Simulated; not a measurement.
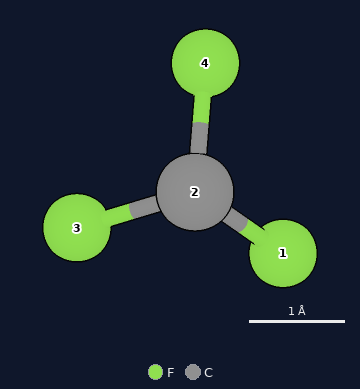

Figure 1. The structure as given in the input (ball-and-stick view, seen at a tilt; atoms are numbered from 1 in the order of the input). Bond lengths as drawn: C–F 1.45 Å.

## CF$_{3}$ (charge −1): frequency calculation

- system: CF$_{3}$, charge −1, SMILES F[C-](F)F
- method: MP2/6-31G*, RHF

The geometry was optimised with MP2/6-31G*. Figures and captions count atoms from 1; the log counts them from 0 in places.

Input file:
```yaml
crystal:
  periodic: [false, false, false]
  atoms:
    - {symbol: F, position_ang: [-1.236749, 0.040238, 0.340858]}
    - {symbol: C, position_ang: [-0.069559, -0.104824, -0.501913]}
    - {symbol: F, position_ang: [0.679215, -1.046334, 0.302166]}
    - {symbol: F, position_ang: [0.627192, 1.110920, -0.141211]}
basis:
  gaussian: {orbitals: "6-31G*"}
total_charge: -1
correlation: {method: mp2}
phonons: {temperatures: {t_min: 298.15, t_max: 298.15, t_step: 1}}
```

Run on 1 thread of Arm Neoverse V2, 24 GiB of memory available, shared host.

Command:
```bash
dft run input.yaml --threads 1 --pin off --max-ram 3480MiB --events-out events.jsonl --progress --plain --runs-dir runs
```

What the program printed:
```
Functional definition: HF
  name "HF"
  exchange = exact_x
  correlation = 0
these checks for a lower state are left out or cut short: cluster_reference
574 factors; integrals over basis functions are off by at most 3.5e-4 eV
mean field evaluation 1: about -9144.2930 eV, gradient 2.8e1 eV
mean field evaluation 2: about -9144.3512 eV, gradient 2.8e1 eV
mean field evaluation 4: about -9146.1123 eV, gradient 3.0e0 eV
mean field evaluation 8: about -9146.1584 eV, gradient 7.9e-4 eV
mean field -9146.15837329 eV, -336.1151207297 hartree, gradient 8.2e-6 eV, S^2 0.000000; 0 other end points of the search recorded, 0 dependent functions left out
4 core orbitals not correlated: weight in the atoms' cores, before any rotation towards them, 1.000 or more for the frozen orbitals, at most 0.000 for the correlated occupied ones
reference -9146.15837329 eV, -336.1151207297 hartree; 13, 13 occupied and 43, 43 virtual orbitals, 574 factors
second order -17.53795370 eV of doubles, -0.00000000 eV of singles
the calculation of the forces begins
these checks for a lower state are left out or cut short: starts, cluster_reference, orbital_swaps, neighbouring_geometries, increment
574 factors; integrals over basis functions are off by at most 3.5e-4 eV
mean field evaluation 16: about -9146.1608 eV, gradient 1.3e-1 eV
mean field -9146.16084877 eV, -336.1152117017 hartree, gradient 3.4e-6 eV, S^2 0.000000; 0 other end points of the search recorded, 0 dependent functions left out
[... from here on the field's lines of each further geometry are left out, up to the last ...]
4 core orbitals not correlated: weight in the atoms' cores, before any rotation towards them, 1.000 or more for the frozen orbitals, at most 0.000 for the correlated occupied ones
reference -9146.15794784 eV, -336.1151050944 hartree; 13, 13 occupied and 43, 43 virtual orbitals, 574 factors
second order -17.53836133 eV of doubles, -0.00000000 eV of singles
the calculation of the forces begins
these checks for a lower state are left out or cut short: starts, cluster_reference, orbital_swaps, neighbouring_geometries, increment
574 factors; integrals over basis functions are off by at most 3.5e-4 eV
mean field evaluation 128: about -9146.1588 eV, gradient 2.4e-6 eV
mean field -9146.15875690 eV, -336.1151348268 hartree, gradient 2.4e-6 eV, S^2 0.000000; 0 other end points of the search recorded, 0 dependent functions left out
4 core orbitals not correlated: weight in the atoms' cores, before any rotation towards them, 1.000 or more for the frozen orbitals, at most 0.000 for the correlated occupied ones
reference -9146.15875690 eV, -336.1151348268 hartree; 13, 13 occupied and 43, 43 virtual orbitals, 574 factors
second order -17.53755275 eV of doubles, -0.00000000 eV of singles
the calculation of the forces begins
Total energy: -9163.69632700 eV, -336.7596286406 hartree
Atom 0 at    -1.236749     0.040238     0.340858 Å, force     0.001853    -0.000133    -0.000942 eV/Å
Atom 1 at    -0.069559    -0.104824    -0.501913 Å, force     0.000162     0.000217     0.001951 eV/Å
Atom 2 at     0.679215    -1.046334     0.302166 Å, force    -0.001093     0.001538    -0.000882 eV/Å
Atom 3 at     0.627192     1.110920    -0.141211 Å, force    -0.000923    -0.001622    -0.000127 eV/Å
Dipole moment:     0.031357     0.047240     0.226106 e Å
Vibrations: 445.56 445.56 605.17 836.13 836.16 1064.86 cm⁻¹, zero-point energy 0.262439 eV
Checks for a lower state left out: cluster_reference
```

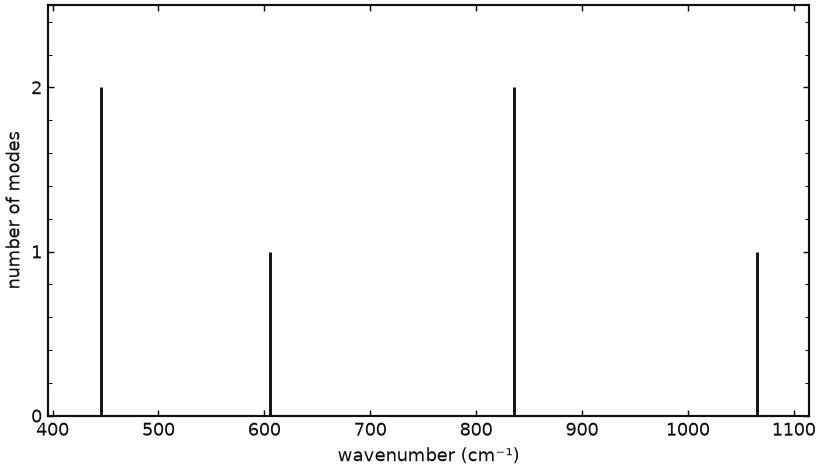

Figure 2. Harmonic vibrational wavenumbers from the force constants; neighbouring modes closer than 3 cm⁻¹ are counted in one stick. 6 modes from 446 to 1065 cm⁻¹, none imaginary.

Summary:

```csv
quantity,value
outcome,converged
total energy,−336.759629 hartree
SCF energy,−336.115121 hartree
MP2 energy,−336.759629 hartree
correlation energy,−0.644508 hartree
basis functions,60
largest force,0.002 eV/Å
SCF solution under orbital rotations,stable
zero-point energy,0.009644 hartree
"wavenumbers, lowest and highest",446 and 1065 cm⁻¹
wall time,9.6 s
peak memory,0.11 GiB
```
